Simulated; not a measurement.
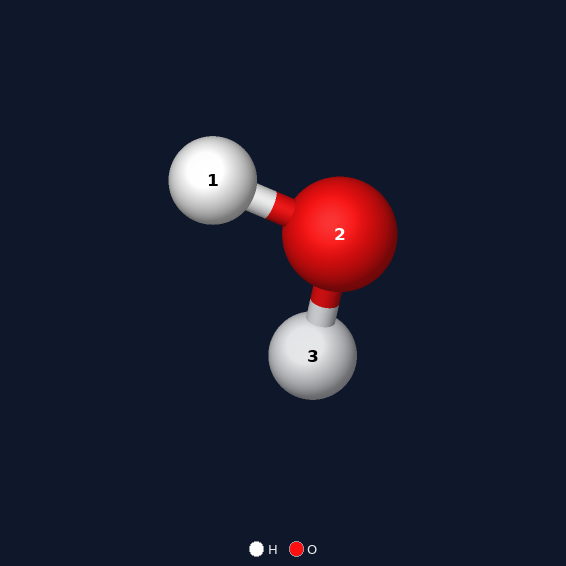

Numbered structure. The geometry was computed by an optimisation with PBE0-D4/def2-TZVP.

Give the bond lengths.

```json
{"bond": "H1–O2", "length (Å)": "0.960"}
{"bond": "O2–H3", "length (Å)": "0.960"}
```

Time and hardware: the PBE0-D4/def2-TZVP relaxation behind this (3 atoms in its input) took 0.65 s on 2 threads (processor not recorded). The program was a development build.
